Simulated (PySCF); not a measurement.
# NMR shielding calculation, with input and output: C₄H₉FSi

C₄H₉FSi, computed with GIAO PBE0/pcSseg-1 NMR shielding, non-relativistic, gas phase (PySCF 2.14.0).

The geometry comes from this level: B3LYP-D3(BJ)/def2-SVP. Figures and captions count atoms from 1; the log counts them from 0 in places.

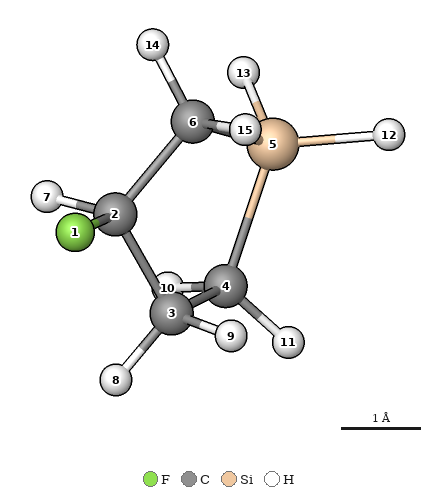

*The structure as given in the input (ball-and-stick view, seen at a tilt; atoms are numbered from 1 in the order of the input).*

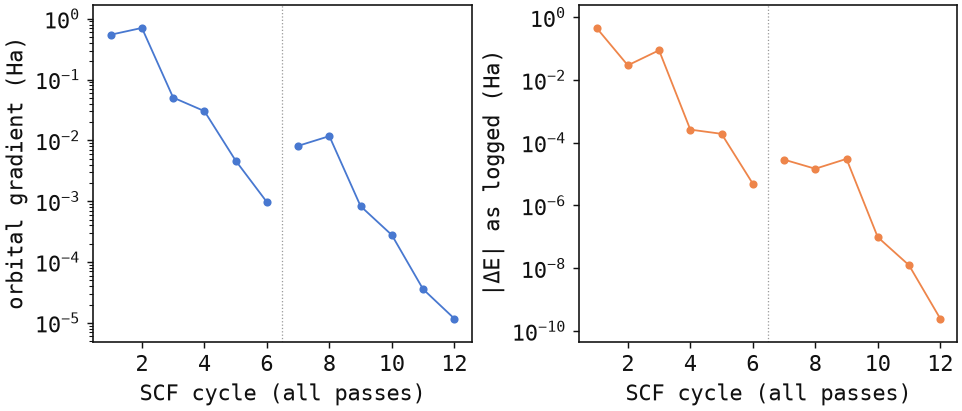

*Convergence of the self-consistent field: orbital gradient and size of the energy change against the SCF cycle. The dotted line marks the change from a coarse to the final integration grid.*

The first 6 cycles use a coarse grid, the final grid takes over at cycle 7, and the field converges after 12 cycles in all.

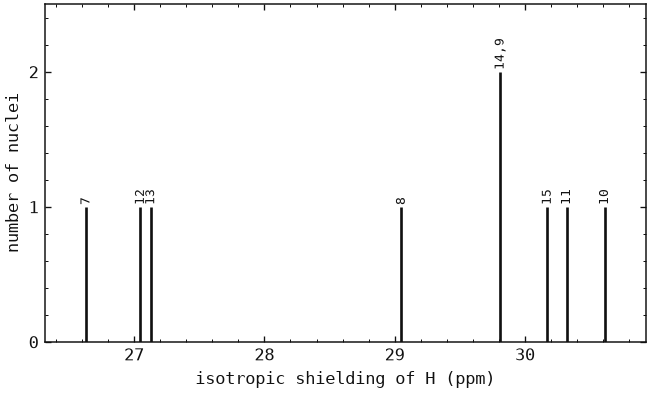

*Isotropic shieldings of the hydrogen nuclei in this fixed geometry, labelled by atom number; shielding grows to the right, so chemical shift grows to the left.*

The least shielded is H7 (26.6 ppm), the most shielded H10 (30.6 ppm).

The input and output of the run follow.

**The input**
```
{"job": {"kind": "nmr", "xc": "PBE0", "basis": "pcSseg-1", "pop": false}, "charge": 0, "multiplicity": 1}
F      0.531224    -2.215146     1.172638
C      0.138543    -0.915900     0.881937
C     -0.886960    -0.916081    -0.255960
C     -1.172169     0.547172    -0.652225
Si     0.527321     1.401343    -0.464452
C      1.332483    -0.045161     0.481845
H     -0.330762    -0.510845     1.798812
H     -1.795137    -1.465228     0.039050
H     -0.438516    -1.465098    -1.102532
H     -1.886790     1.006675     0.051658
H     -1.616364     0.629769    -1.655042
H      1.211355     1.681631    -1.760130
H      0.461184     2.670422     0.317647
H      1.960791     0.230653     1.341156
H      1.959382    -0.626217    -0.216315
```

The first line tells a small driver script what to run in PySCF; the rest is the geometry in Å.

Launched with:
```bash
OMP_NUM_THREADS=1 python <driver script> task.json out
```

**Log**
```
coarse grid: 12640 points
cycle   1  E = -546.6324001173  dE =  4.558e-01  |g| = 5.451e-01  |ddm| = 3.298e+00
cycle   2  E = -546.6031189942  dE =  2.928e-02  |g| = 7.055e-01  |ddm| = 9.262e-01
cycle   3  E = -546.6914282670  dE = -8.831e-02  |g| = 5.050e-02  |ddm| = 5.382e-01
cycle   4  E = -546.6916897209  dE = -2.615e-04  |g| = 3.026e-02  |ddm| = 4.913e-02
cycle   5  E = -546.6918816000  dE = -1.919e-04  |g| = 4.649e-03  |ddm| = 2.782e-02
cycle   6  E = -546.6918865531  dE = -4.953e-06  |g| = 9.677e-04  |ddm| = 5.569e-03
final grid: 116712 points
cycle   7  E = -546.7351110927  dE = -2.890e-05  |g| = 8.122e-03  |ddm| = 2.081e-02
cycle   8  E = -546.7350963031  dE =  1.479e-05  |g| = 1.174e-02  |ddm| = 1.580e-02
cycle   9  E = -546.7351268253  dE = -3.052e-05  |g| = 8.285e-04  |ddm| = 9.113e-03
cycle  10  E = -546.7351269229  dE = -9.762e-08  |g| = 2.778e-04  |ddm| = 8.133e-04
cycle  11  E = -546.7351269353  dE = -1.246e-08  |g| = 3.581e-05  |ddm| = 2.243e-04
cycle  12  E = -546.7351269356  dE = -2.476e-10  |g| = 1.175e-05  |ddm| = 4.267e-05
converged SCF energy = -546.7351269356

GIAO shielding tensors (ppm)
atom      isotropic    diamagn.    paramagn.     s11        s22        s33       span
  0 F      366.629     471.755    -105.126    336.238    377.989    385.659     49.421
  1 C       86.791     244.250    -157.459     38.598     73.934    147.842    109.244
  2 C      148.458     248.977    -100.519    125.144    152.127    168.101     42.956
  3 C      180.353     252.761     -72.408    167.361    176.408    197.290     29.929
  4 Si     382.343     879.210    -496.867    339.408    375.025    432.597     93.189
  5 C      167.510     253.897     -86.387    147.732    159.684    195.113     47.381
  6 H       26.631      30.497      -3.866     23.873     26.947     29.072      5.199
  7 H       29.052      29.801      -0.750     24.351     27.382     35.421     11.070
  8 H       29.814      30.968      -1.154     26.360     28.294     34.788      8.427
  9 H       30.610      30.398       0.212     26.023     27.686     38.121     12.098
 10 H       30.319      29.519       0.800     25.867     27.049     38.040     12.173
 11 H       27.048      28.223      -1.174     23.991     24.504     32.650      8.659
 12 H       27.127      28.244      -1.116     23.955     24.603     32.825      8.870
 13 H       29.805      29.500       0.305     25.698     27.003     36.715     11.017
 14 H       30.172      30.404      -0.232     26.446     27.941     36.127      9.681
```

**Summary**

```tsv
quantity	value
outcome	converged
total energy	−546.735127 hartree
HOMO	−8.50 eV
LUMO	0.74 eV
dipole moment	1.66 D
isotropic shielding, F	366.6 ppm
isotropic shielding, C	86.8 to 180.4 ppm
isotropic shielding, Si	382.3 ppm
isotropic shielding, H	26.6 to 30.6 ppm
hardware	1 CPU thread, shared host
wall time	20 s
peak memory	0.77 GiB
```

Hardware used: one thread of Intel Xeon Platinum 8259CL. The machine was shared with other jobs.
